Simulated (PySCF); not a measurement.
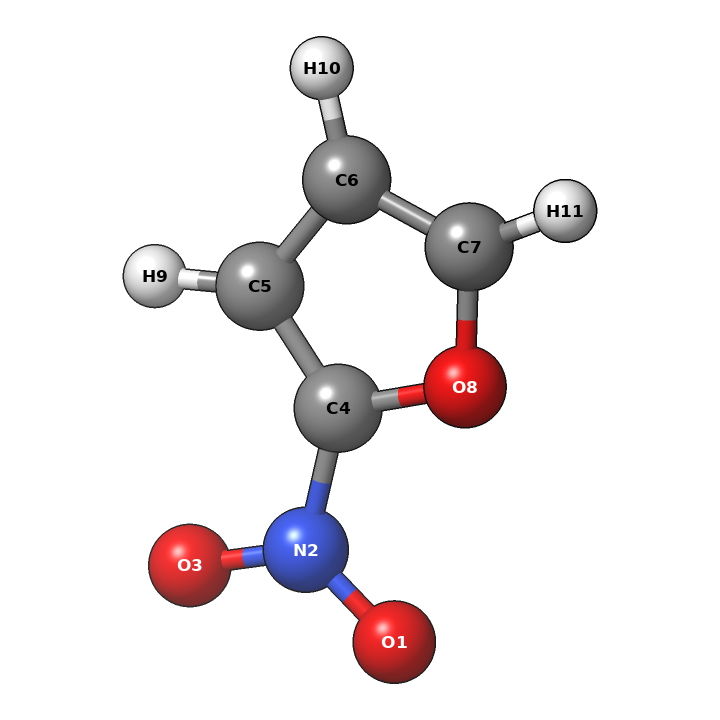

Computed geometry: PBE0-D3(BJ)/def2-TZVP optimisation. No frequency run is at hand to confirm it as a minimum. Method: GIAO ωB97X-D/pcSseg-2 NMR shielding, non-relativistic, gas phase (PySCF 2.14.0), and the same with a continuum solvent (IEF-PCM, Bondi radii x 1.2, gas-phase geometry).

How do dipole (D), HOMO–LUMO gap (eV), σ(O1) (ppm), σ(O3) (ppm), σ(O8) (ppm) change in chloroform (ε = 4.7)?

```csv
medium,dipole (D),HOMO–LUMO gap (eV),σ(O1) (ppm),σ(O3) (ppm),σ(O8) (ppm)
gas phase,5.10,8.76,−303.7,−283.7,31.7
chloroform,6.23,8.49,−271.2,−258.5,36.6
```

Of two timed runs behind this (wB97X-D/pcSseg-2 NMR shielding; inputs of 11 atoms), the shorter took 62 s of wall time and the longer 64 s, on one thread of Arm Neoverse V1. The hosts were shared, so the times are rough.
